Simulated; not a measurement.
## TiSi2N4 monolayer in a perpendicular field

Wanted: the out-of-plane response of the TiSi2N4 monolayer. A positive field points along +c.

Calculated with an electronic-structure code; plane-wave DFT, PBE-D3(BJ), built-in PAW.

### 1. Starting point

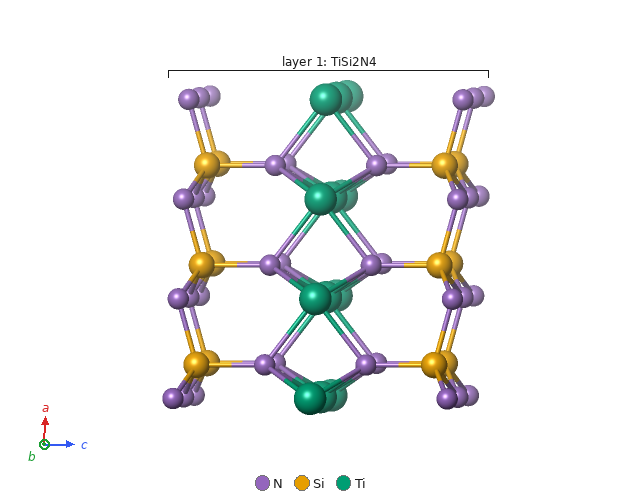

The cell as given, from the side, with the c axis across the page (nitrogen purple, silicon orange, titanium teal). 3×2×1 cells are drawn. Bonds to atoms that aren't drawn are left out. Some periodic images of atoms are drawn too.

The cell holds 7 atoms: 4 N, 2 Si and 1 Ti. Its edges and angles: a = 2.920 Å, b = 2.920 Å, c = 25.043 Å, α = 90.0°, β = 90.0°, γ = 120.0°. Vacuum lies along c.

As a file:

```cif
data_structure
_symmetry_space_group_name_H-M 'P 1'
_symmetry_Int_Tables_number 1
_cell_length_a 2.9200
_cell_length_b 2.9200
_cell_length_c 25.0425
_cell_angle_alpha 90.000
_cell_angle_beta 90.000
_cell_angle_gamma 120.000
_cell_volume 184.92
loop_
_atom_site_label
_atom_site_type_symbol
_atom_site_fract_x
_atom_site_fract_y
_atom_site_fract_z
_atom_site_occupancy
N1 N 0.00000 0.00000 0.35939 1
Si2 Si 0.33333 0.66667 0.37813 1
N3 N 0.33333 0.66667 0.44802 1
Ti4 Ti 0.00000 0.00000 0.50000 1
N5 N 0.33333 0.66667 0.55198 1
Si6 Si 0.33333 0.66667 0.62187 1
N7 N 0.00000 0.00000 0.64061 1
```

### 2. Relaxing the slab

The starting cell is a guess, so the in-plane lattice and the atoms are relaxed first, with the slab cut off from its images along the normal. The program lengthens the vector along the normal by itself, so c and the volume that it reports differ from the typed ones.

input.yaml reads:

```yaml
crystal:
  lattice:
    - [2.92, 0.0, 0.0]
    - [-1.46, 2.5287941791, 0.0]
    - [0.0, 0.0, 25.0425286473]
  atoms:
    - { symbol: "N", position: [0.0, 0.0, 0.3593886275] }
    - { symbol: Si, position: [0.3333333333, 0.6666666667, 0.3781340301] }
    - { symbol: "N", position: [0.3333333333, 0.6666666667, 0.4480151521] }
    - { symbol: Ti, position: [0.0, 0.0, 0.5] }
    - { symbol: "N", position: [0.3333333333, 0.6666666667, 0.5519848479] }
    - { symbol: Si, position: [0.3333333333, 0.6666666667, 0.6218659699] }
    - { symbol: "N", position: [0.0, 0.0, 0.6406113725] }
  periodic: [true, true, false]
kpoints:
  mp_grid: { grid: [12, 12, 1] }
hamiltonian:
  xc: pbe
  dispersion: d3bj
scf:
  occupations: { method: fermi_dirac, width: 0.05 }
  convergence: { dr2_threshold: 1.0e-09 }
relax:
  f_tol: 0.004
  max_steps: 90
  cell: {}
output:
  write_potential: true
  write_density: true
  volumetric_format: npy
```

Command:

```
dft run input.yaml --threads 2 --pin off --max-ram 3072MiB --backend cpu --events-out ev --progress --plain --runs-dir out
```

Numbers of over 12 decimals in the logs are rounded to 6 here.

Output:

```text
Warning: crystal.periodic: the lattice vector that does not repeat stood 0.000° off the slab's normal, 25.043 Å along it as the deck builds it. The run solves the slab on a vector along the normal, 37.885 Å long, with every atom where it was (on the deck's vector they left 18.00 Å outside them, and the widest stretch free of ions among them is 1.75 Å). A fractional position that the run reports is one of the run's ce [...]
Warning: relax.cell: scf.convergence.dr2_threshold = 1e-9 eV is looser than the 2.41007176388e-10 eV advised for a relaxation that steers and ends on the stress (1e-10 eV for each atom of the cell: 7, times the square of relax.cell.stress_2d_tol = 0.05 N/m over 17.0 Å (the atoms' height at the walk's start and 5 Å past either face), 2.934e-2 GPa, over a crystal's default 0.05). What an SCF threshold leaves in a stress goes as its square root, and in the free energy as the threshold itself, and one threshold admits the most on a small cell: [figures from the program's tests cut] Set scf.convergence.dr2_threshold to 2.41007176388e-10 eV or tighter. [rest of the remark cut]
crystal.periodic: the lattice vector that does not repeat stood 0.000° off the slab's normal, 25.043 Å along it as the deck builds it. The run solves the slab on a vector along the normal, 37.885 Å long, with every atom where it was (on the deck's vector they left 18.00 Å outside them, and the widest stretch free of ions among them is 1.75 Å). A fractional position that the run reports is one of the run's cell, which [...]
Engine: dft, x86_64-unknown-linux-gnu
Pseudopotentials: kind: paw
Pseudopotential: N, paw, valence charge 5, recommended cutoff 420 eV (normal), N.paw
Pseudopotential: Si, paw, valence charge 4, recommended cutoff 420 eV (normal), Si.paw
Pseudopotential: Ti, paw, valence charge 12, recommended cutoff 420 eV (normal), Ti.paw
Functional definition: PBE
  parameter kappa = 0.804
  parameter beta = 0.066725
  exchange = pbe_x(kappa = kappa, mu = beta*pi^2/3)
  correlation = pbe_c(beta = beta)
Crystal: 7 atoms, lattice volume = 279.746 Å³
Basis set: ecut = 420 eV, 5431 PW (Γ), exchange–correlation on 40×40×512 points (8 copies of the dense FFT grid, shifted against one another)
Bands: 27, of which v1, the nominal top of the filled ones, is band 20 counted from 1 (19 counted from 0)
Symmetry: 12 space group operations
Space group: P-6m2 (ITA 187), of the structure as read, at distance tolerance 6.5e-5 Å
k-points: 19 of 144 (time reversal used)
Non-local potential: N, projectors of the file, l = 0: 2, l = 1: 2, l = 2: 1
Non-local potential: Si, projectors of the file, l = 0: 2, l = 1: 2, l = 2: 2
Non-local potential: Ti, projectors of the file, l = 0: 3, l = 1: 2, l = 2: 3, l = 3: 1
PAW form: soft (Blöchl's): semilocal exchange-correlation on the pseudo side does not see the compensation charge
PAW one-centre angular grid: N, 110 points (default); XC on 64 Gauss nodes
PAW one-centre angular grid: Si, 110 points (default); XC on 64 Gauss nodes
PAW one-centre angular grid: Ti, 590 points (default); XC on 64 Gauss nodes
Initial density: superposition of atomic densities (neutral atoms: chi_scale 0, normalization atom), corrected by the library's trained network
Initial wavefunctions: pseudopotential atomic-orbital guess
Functional: x = pbe(κ = 0.804, μ = 0.219515), c = pbe(β = 0.066725)
SCF iter   1: F=—  HF=-5315.805628 eV  |F-HF|=—  |Δ(HF+E_count)|=         —  Δρ=2.91e-3  dr2=7.94e-2  ethr=1.77e-3  ⟨swp⟩=11.9  Hψ=4088  notcnv=0  defer=26
preconditioner: auto → Resta (q_TF=auto, 1.973 Å⁻¹)  ε∞=2.4  [insulator: Δε(μ)=1.119 eV  Ē_g=10.640 eV  σ=0.050 eV  W_gap=1.00  n_scr=22 (ndim 8)  ℏωp=12.6 eV  f_vac=0.722  D(μ)=0.00/eV (n_scr^D=0)  ε∞_Penn≈2.4  vacuum switching on, ρ_ref=8.2e-3 e/Å³]
SCF iter   2: F=—  HF=-5315.808626 eV  |F-HF|=—  |Δ(HF+E_count)|=   3.00e-3  Δρ=4.58e-3  dr2=9.41e-2  ethr=1.98e-4  ⟨swp⟩=4.1  Hψ=1236  notcnv=0  defer=34
SCF iter   3: F=—  HF=-5315.798393 eV  |F-HF|=—  |Δ(HF+E_count)|=   1.02e-2  Δρ=1.40e-3  dr2=9.34e-3  ethr=1.98e-4  ⟨swp⟩=2.4  Hψ=650  notcnv=0  defer=34
SCF iter   4: F=—  HF=-5315.800300 eV  |F-HF|=—  |Δ(HF+E_count)|=   1.91e-3  Δρ=6.13e-4  dr2=1.44e-3  ethr=2.34e-5  ⟨swp⟩=3.2  Hψ=1070  notcnv=0  defer=34
SCF iter   5: F=—  HF=-5315.800601 eV  |F-HF|=—  |Δ(HF+E_count)|=   3.01e-4  Δρ=1.70e-4  dr2=9.49e-5  ethr=3.60e-6  ⟨swp⟩=3.0  Hψ=894  notcnv=0  defer=34
SCF iter   6: F=—  HF=-5315.800572 eV  |F-HF|=—  |Δ(HF+E_count)|=   2.92e-5  Δρ=6.61e-5  dr2=1.79e-5  ethr=2.37e-7  ⟨swp⟩=3.1  Hψ=1062  notcnv=0  defer=34
SCF iter   7: F=—  HF=-5315.800570 eV  |F-HF|=—  |Δ(HF+E_count)|=   1.80e-6  Δρ=3.41e-5  dr2=3.67e-6  ethr=4.47e-8  ⟨swp⟩=3.5  Hψ=1055  notcnv=0  defer=34
SCF iter   8: F=—  HF=-5315.800683 eV  |F-HF|=—  |Δ(HF+E_count)|=   1.13e-4  Δρ=6.41e-6  dr2=1.51e-7  ethr=9.17e-9  ⟨swp⟩=3.1  Hψ=958  notcnv=0  defer=34
SCF iter   9: F=—  HF=-5315.800684 eV  |F-HF|=—  |Δ(HF+E_count)|=   3.94e-8  Δρ=1.37e-6  dr2=7.42e-9  ethr=3.77e-10  ⟨swp⟩=3.0  Hψ=1050  notcnv=0  defer=34
SCF iter  10: F=-5315.800684 eV  HF=-5315.800684 eV  |F-HF|=5.69e-10  |Δ(HF+E_count)|=   4.06e-9  Δρ=2.85e-7  dr2=2.05e-10  ethr=2.50e-12  ⟨swp⟩=12.9  Hψ=4411  notcnv=0
SCF 1 converged in 10 iterations: F = -5315.800684 eV  dr2 = 2.05e-10
  greatest PAW one-centre occupation: 0.999 electrons in one spin orbital (limit 2), on the Ti atom at site 3 (counted from 0), in its partial waves of l = 0
relax step   1: F+E_penalty+E_count = -5315.80068353 eV  Δ(F+E_penalty+E_count) = +0.000e0 eV  max|allowed force component| = 2.566e0 eV/Å  Δτ_max = 0.0000 Å  P = -0.630 N/m  Ω = 279.746 Å³  fix = [c, alpha, beta]  reactions: c +0.000 N/m  (10 SCF iters, accepted)
Crystal: 7 atoms, lattice volume = 282.899 Å³
Basis set: ecut = 420 eV, 5443 PW (Γ), exchange–correlation on 40×40×512 points (8 copies of the dense FFT grid, shifted against one another)
Initial density: handed on by an earlier stage of this run
Initial wavefunctions: those handed on with the density
iter 1 solved again at ethr=2.39e-3 eV; its pass at ethr=3.10e-3 eV (dr2=9.56e-1 eV) is discarded
SCF iter   1: F=—  HF=-5316.356186 eV  |F-HF|=—  |Δ(HF+E_count)|=         —  Δρ=1.76e-2  dr2=9.60e-1  ethr=2.39e-3  ⟨swp⟩=1.6  Hψ=4112  notcnv=0
preconditioner: auto → Resta (q_TF=auto, 1.969 Å⁻¹)  ε∞=2.3  [insulator: Δε(μ)=1.194 eV  Ē_g=10.845 eV  σ=0.050 eV  W_gap=1.00  n_scr=22 (ndim 8)  ℏωp=12.5 eV  f_vac=0.737  D(μ)=0.00/eV (n_scr^D=0)  ε∞_Penn≈2.3  vacuum switching on, ρ_ref=8.5e-3 e/Å³]
[...]
SCF iter   8: F=—  HF=-5316.211726 eV  |F-HF|=—  |Δ(HF+E_count)|=   1.20e-4  Δρ=5.32e-6  dr2=7.22e-8  ethr=1.85e-9  ⟨swp⟩=3.3  Hψ=1110  notcnv=0  defer=32
SCF iter   9: F=—  HF=-5316.211726 eV  |F-HF|=—  |Δ(HF+E_count)|=   2.04e-9  Δρ=2.33e-6  dr2=1.41e-8  ethr=1.80e-10  ⟨swp⟩=2.9  Hψ=1077  notcnv=0  defer=32
SCF iter  10: F=-5316.211726 eV  HF=-5316.211726 eV  |F-HF|=3.82e-11  |Δ(HF+E_count)|=   2.54e-9  Δρ=4.01e-7  dr2=4.33e-10  ethr=2.50e-12  ⟨swp⟩=10.5  Hψ=4663  notcnv=0
SCF 3 converged in 10 iterations: F = -5316.211726 eV  dr2 = 4.33e-10
relax step   3: F+E_penalty+E_count = -5316.21172569 eV  Δ(F+E_penalty+E_count) = -5.991e-2 eV  max|allowed force component| = 1.622e-1 eV/Å  Δτ_max = 0.0716 Å  P = +0.146 N/m  Ω = 279.978 Å³  energy of the carried Pulay correction = -1.777e-4 eV  fix = [c, alpha, beta]  reactions: c +0.000 N/m  (10 SCF iters, accepted)
[...]
relax step   4: F+E_penalty+E_count = -5316.21394215 eV  Δ(F+E_penalty+E_count) = -2.216e-3 eV  max|allowed force component| = 6.524e-2 eV/Å  Δτ_max = 0.0055 Å  P = +0.363 N/m  Ω = 279.739 Å³  energy of the carried Pulay correction = +5.214e-6 eV  fix = [c, alpha, beta]  reactions: c +0.000 N/m  (9 SCF iters, accepted)
[...]
relax step   5: F+E_penalty+E_count = -5316.21389058 eV  Δ(F+E_penalty+E_count) = +5.156e-5 eV  max|allowed force component| = 4.787e-2 eV/Å  Δτ_max = 0.0023 Å  P = -0.136 N/m  Ω = 280.047 Å³  energy of the carried Pulay correction = -2.302e-4 eV  fix = [c, alpha, beta]  reactions: c +0.000 N/m  (8 SCF iters, accepted)
[...]
relax step   6: F+E_penalty+E_count = -5316.21402904 eV  Δ(F+E_penalty+E_count) = -1.385e-4 eV  max|allowed force component| = 8.247e-5 eV/Å  Δτ_max = 0.0009 Å  P = -0.000 N/m  Ω = 279.958 Å³  energy of the carried Pulay correction = -1.618e-4 eV  fix = [c, alpha, beta]  reactions: c +0.000 N/m  (8 SCF iters, accepted)
Initial wavefunctions: pseudopotential atomic-orbital guess (no wavefunctions were taken with the density)
iter 1 solved again at ethr=1.82e-7 eV; its pass at ethr=3.10e-3 eV (dr2=7.27e-5 eV) is discarded
SCF iter   1: F=—  HF=-5316.214191 eV  |F-HF|=—  |Δ(HF+E_count)|=         —  Δρ=9.17e-6  dr2=1.37e-8  ethr=1.82e-7  ⟨swp⟩=6.8  Hψ=6822  notcnv=0
eigensolver tolerance schedule: the retry pair's looser diagonalisation over-reported the residual by 5313.71 of it (diagonalisation noise at 0.45 of the residual, at the tolerance the schedule requests for it); recorded, not acted on — ethr = c·dr2/N_el stays at c = 1.0e-1
preconditioner: auto → Resta (q_TF=auto, 1.973 Å⁻¹)  ε∞=2.3  [insulator: Δε(μ)=1.369 eV  Ē_g=10.867 eV  σ=0.050 eV  W_gap=1.00  n_scr=22 (ndim 8)  ℏωp=12.6 eV  f_vac=0.729  D(μ)=0.00/eV (n_scr^D=0)  ε∞_Penn≈2.3  vacuum switching on, ρ_ref=8.6e-3 e/Å³]
SCF iter   2: F=—  HF=-5316.214210 eV  |F-HF|=—  |Δ(HF+E_count)|=   1.89e-5  Δρ=4.58e-6  dr2=5.45e-9  ethr=3.42e-11  ⟨swp⟩=6.2  Hψ=2087  notcnv=0
SCF iter   3: F=—  HF=-5316.214227 eV  |F-HF|=—  |Δ(HF+E_count)|=   1.68e-5  Δρ=2.55e-6  dr2=2.91e-9  ethr=1.36e-11  ⟨swp⟩=3.5  Hψ=997  notcnv=0
SCF iter   4: F=—  HF=-5316.214236 eV  |F-HF|=—  |Δ(HF+E_count)|=   8.85e-6  Δρ=1.19e-6  dr2=1.16e-9  ethr=7.28e-12  ⟨swp⟩=3.8  Hψ=1042  notcnv=0
SCF iter   5: F=-5316.214240 eV  HF=-5316.214238 eV  |F-HF|=1.86e-6  |Δ(HF+E_count)|=   2.56e-6  Δρ=6.06e-7  dr2=2.83e-10  ethr=2.50e-12  ⟨swp⟩=17.1  Hψ=4521  notcnv=0
SCF 7 converged in 5 iterations: F = -5316.214240 eV  dr2 = 2.83e-10
relax step   7: F+E_penalty+E_count = -5316.21424016 eV  Δ(F+E_penalty+E_count) = -2.111e-4 eV  max|allowed force component| = 7.746e-5 eV/Å  Δτ_max = 0.0000 Å  P = +0.008 N/m  Ω = 279.958 Å³  fix = [c, alpha, beta]  reactions: c +0.000 N/m  stress off target by 8.06e-3 N/m on what of the cell is left free  SCF on the basis re-selected at this cell (its energy is not comparable with the rows above)  (5 SCF iters)
basis re-selected at this cell: Δ(F+E_penalty+E_count) = -2.111e-4 eV, ΔP = +0.008 N/m vs the last step (what re-selecting the basis moved, of the pressure what is left beyond the Pulay correction that the steps carried, after the strain that the cell walked since its last selection, with what the two solves' SCF thresholds leave and, on support functions, any second-order correction that the steps lacked; it is no m [...]
WARN: The output density's exchange-correlation potential varies sharply where the density is thin. Do not read a vacuum level from v_tot or v_xc, or from such a field of the output density. On a cell that repeats whose density bears no net charge and no dipole along the vacuum's axis use v_es (v_loc + v_h of the components); under efield.dipole_correction with no amplitude use v_es + v_field, which holds any externa [...]
SCF converged after 5 iterations
Free energy (F): -5316.214240 eV
Harris-Foulkes:  -5316.214238 eV  (|F-HF|=1.86e-6)
Internal energy: -5316.214240 eV  (E = F + TS)
E sigma→0 (E₀):  -5316.214240 eV
Entropy (-TS):   -0.000000 eV (-0.000 meV/atom)
Fermi energy:    -6.023855 eV
--- Per-component energies (eV) ---
  E_band       = -772.756687
  E_kinetic    = 897.103388
  E_local      = -135901.351578  (includes V_loc(G=0)·N_el)
  E_nonlocal   = 235.040992
  E_hartree    = 67388.669213
  E_xc         = -454.662473
  E_vxc        = -529.716534  (∫ρ·V_xc dr)
  E_paw        = -2581.873507  (= ΣΔE_a)
  E_vpaw       = -251.169803  (= ΣTr[D̂ρ^β])
  E_aug_tail   = 0.000528  (compensation charges beyond the density's cutoff)
  E_ewald      = 65102.649930
  E_disp       = -1.790733  (pairwise vdW)
  E_smearing   = -0.000000  (= −TS)
  E_closure    = -0.000000  (closes the sum)
  Σ components = -5316.214240   (vs F -5316.214240, Δ=0.00e0)
--- Forces (eV/Å), atoms counted from 1 ---
  atom   1  N     -0.00000000    -0.00000000     0.00007746
  atom   2  Si     0.00000000     0.00000000    -0.00000449
  atom   3  N      0.00000000    -0.00000000    -0.00002906
  atom   4  Ti     0.00000000    -0.00000000     0.00000000
  atom   5  N      0.00000000    -0.00000000     0.00002906
  atom   6  Si     0.00000000     0.00000000     0.00000449
  atom   7  N      0.00000000    -0.00000000    -0.00007746
  max |Σ_I F_I| component: 5.55e-16 eV/Å
--- 2D stress c σ (N/m, compression-positive) ---
        0.008061       0.000000       0.000000
        0.000000       0.008061       0.000000
        0.000000       0.000000       0.000000
  P = ½ c Tr σ = 0.0081 N/m
--- Band table (eV; the first three rows and the last of 19) ---
  k-point 0: bands = [... 16 lower, -8.3865, -7.2487, -7.1111, -7.1111, -4.2760, -2.2195, -2.2195, -2.1129, ... 3 higher]
  k-point 1: bands = [... 16 lower, -8.2985, -7.3904, -7.2335, -7.0508, -4.3383, -2.3315, -2.3184, -2.1537, ... 3 higher]
  k-point 2: bands = [... 16 lower, -8.0621, -7.7258, -7.5382, -7.1164, -4.6534, -2.4092, -2.3310, -2.2607, ... 3 higher]
  k-point 18: bands = [... 16 lower, -9.3766, -9.0045, -7.3024, -6.6486, -4.8109, -3.3136, -1.9809, -1.5772, ... 3 higher]
  the weakly bound empty levels are not read free of the cell's end (no_gap_told)
--- Relaxed structure (6 steps of the walk, 6 accepted, 1 SCFs on fresh bases) ---
  F+E_penalty+E_count = -5316.21424016 eV   max|allowed force component| = 7.746e-5 eV/Å   (the final SCF, on the basis selected at the relaxed cell)
  cell:  # Å, volume = 279.9577 Å³
    - [2.921103, 0, 0.0]
    - [-1.460552, 2.529749, 0.0]
    - [0.0, 0.0, 37.885057]
  atoms:
    - { symbol: N, position: [1.0573552618554996e-17, -5.135725556199062e-17, 0.239801] }
    - { symbol: Si, position: [0.333333, 0.666667, 0.253400] }
    - { symbol: N, position: [0.333333, 0.666667, 0.299494] }
    - { symbol: Ti, position: [1.0573552618554996e-17, -5.135725556199062e-17, 0.330507] }
    - { symbol: N, position: [0.333333, 0.666667, 0.361519] }
    - { symbol: Si, position: [0.333333, 0.666667, 0.407613] }
    - { symbol: N, position: [1.0573552618554996e-17, -5.135725556199062e-17, 0.421212] }
```

Run time: 37 s. Hardware: 2 threads of Intel Xeon 6975P-C (Granite Rapids), shared host; peak memory 0.58 GiB; 72 s of CPU time.

Relaxation path:

```
step  energy less that of the first step (eV)  largest force component (eV/Å)  volume (Å³)
   1                                   0.0000                          2.5658       279.75
   2                                  -0.3511                          0.9407       282.90
   3                                  -0.4110                          0.1622       279.98
   4                                  -0.4133                          0.0652       279.74
   5                                  -0.4132                          0.0479       280.05
   6                                  -0.4133                          0.0001       279.96
  7*                                  -0.4136                          0.0001       279.96
```

Relaxation steps marked * repeat the geometry before them on a plane-wave basis chosen anew for their cell, so energy and pressure can jump there.

Forces are held to the 12 operations that the run works with; a distortion that breaks them can't arise in this run.

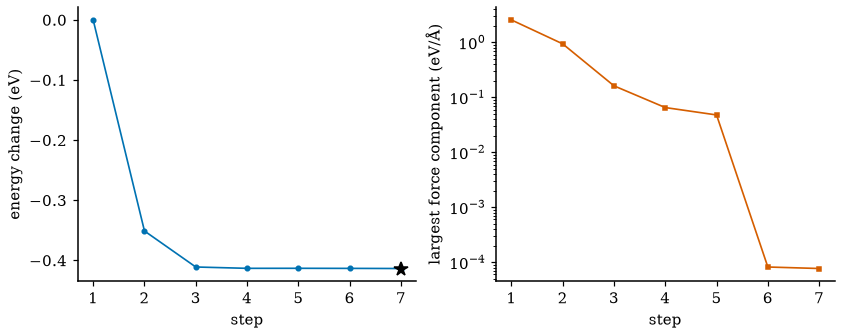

Energy and largest force along the relaxation. Stars mark steps on a basis chosen anew.

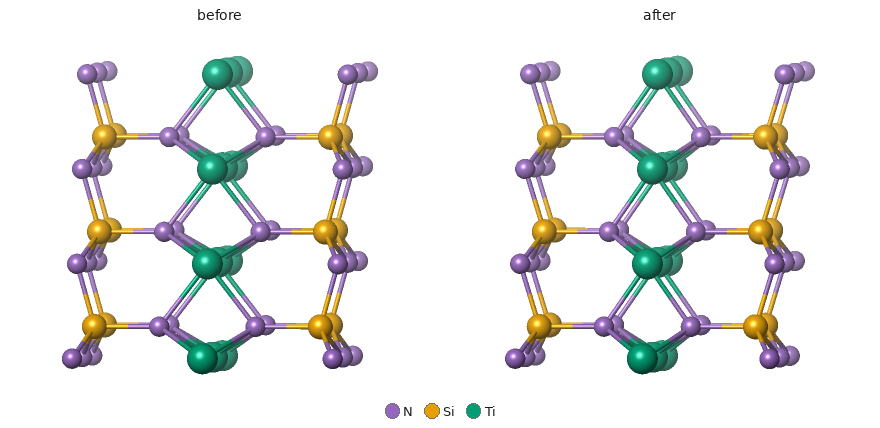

Before and after, at one scale. Bonds to atoms that aren't drawn are left out.

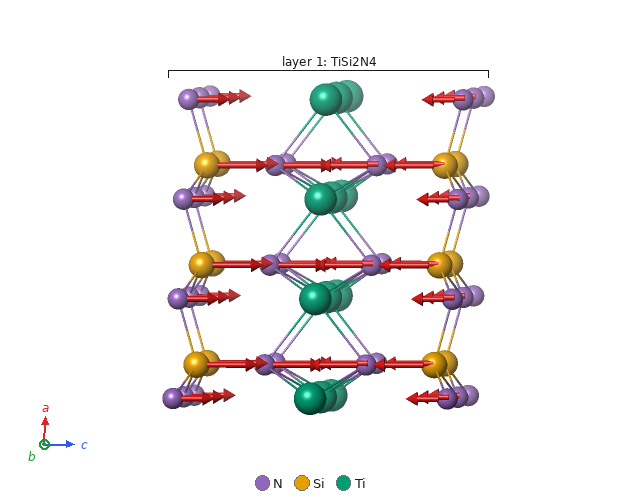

Displacements in the relaxation, exaggerated, measured against the changing cell; the longest in the cell stands for 0.13 Å. Bonds to atoms that aren't drawn are left out. 3×2×1 cells are drawn. Some periodic images of atoms are drawn too.

```
cell as run  before  after  change
      a (Å)   2.920  2.921  +0.0 %
      b (Å)   2.920  2.921  +0.0 %
```

The atoms that moved most (Å, along periodic axes as changes of fractional coordinates times the final cell, across vacuum about the mean position):

```
atom     dx     dy      dz  length
 Si6  0.000  0.000  -0.131   0.131
 Si2  0.000  0.000   0.131   0.131
  N5  0.000  0.000  -0.127   0.127
  N3  0.000  0.000   0.127   0.127
  N1  0.000  0.000   0.085   0.085
  N7  0.000  0.000  -0.085   0.085
```

Final coordinates:

```cif
data_structure
_symmetry_space_group_name_H-M 'P 1'
_symmetry_Int_Tables_number 1
_cell_length_a 2.9211
_cell_length_b 2.9211
_cell_length_c 37.8851
_cell_angle_alpha 90.000
_cell_angle_beta 90.000
_cell_angle_gamma 120.000
_cell_volume 279.96
loop_
_atom_site_label
_atom_site_type_symbol
_atom_site_fract_x
_atom_site_fract_y
_atom_site_fract_z
_atom_site_occupancy
N1 N 0.00000 0.00000 0.23980 1
Si2 Si 0.33333 0.66667 0.25340 1
N3 N 0.33333 0.66667 0.29949 1
Ti4 Ti 0.00000 0.00000 0.33051 1
N5 N 0.33333 0.66667 0.36152 1
Si6 Si 0.33333 0.66667 0.40761 1
N7 N 0.00000 0.00000 0.42121 1
```

The lattice constant a goes from 2.920 to 2.921 Å.

(Part 1 of 3 ends here.)

[Logs are printed without paths, hosts, clocks, repeated set-up lines and the standing remarks that a program may print on its own settings, such as how far it seeks lower states.]

[Hosts, paths, dates, database ids (printed as entryN), source tags and the programs' standing remarks are cut or masked in the printed files.]

[Maps of the electrostatic potential energy from the program leave out the sawtooth potential of an applied field or a dipole correction, so their vacuum need not be flat; planar profiles and work functions include it.]
